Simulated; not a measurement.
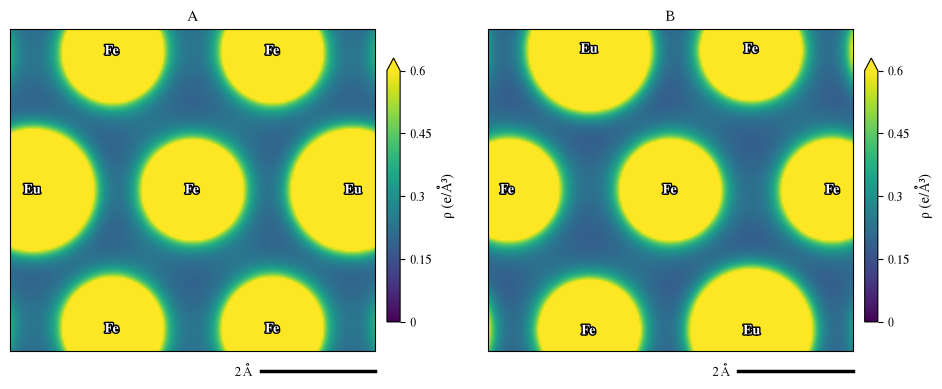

EuFe3. The valence pseudo-density of two cells that differ in size, on the (111) plane of each (indices in the axes of the calculation cell), at one length scale and on one colour scale: B has 16.2 Å³ an atom and A 15.6.

Space group Pm-3m; started from the AuCu3 prototype, which need not be the ambient phase; no Hubbard U on the f states and no spin–orbit coupling; spin-polarised.

All numbers below come from DFT PBE, scalar-relativistic, plane waves, PAW.

The larger cell:

```yaml
crystal:
  lattice:
    - [4.01499, 0.00000, 0.00000]
    - [0.00000, 4.01499, 0.00000]
    - [0.00000, 0.00000, 4.01499]
  atoms:
    - { symbol: Eu, position: [0.00000, 0.00000, 0.00000] }
    - { symbol: Fe, position: [0.00000, 0.50000, 0.50000] }
    - { symbol: Fe, position: [0.50000, 0.50000, 0.00000] }
    - { symbol: Fe, position: [0.50000, 0.00000, 0.50000] }
```

The smaller cell: a = 3.963 Å, b = 3.963 Å, c = 3.963 Å, α = 90.00°, β = 90.00°, γ = 90.00°.

What does the compression do to the bonding and the properties?

From the larger cell to the smaller, the shortest Fe–Fe contact goes from 2.84 to 2.80 Å, and the density at its midpoint from 0.22 to 0.24 e/Å³; Eu–Fe goes from 2.84 to 2.80 Å, and the density at its midpoint from 0.22 to 0.24 e/Å³; the pressure goes from −3.0 to 0.0 GPa.

Timing: two timed runs behind this (PBE single point; inputs of 4 atoms) needed 15 s of wall time each, on 2 threads of Arm Neoverse V2. Launch command: `dft run input.yaml --threads 2 --pin off --max-ram 2662MiB --backend cpu --events-out ev --progress --plain --runs-dir out`. The hosts were shared, so the times are rough. The program was a development build.
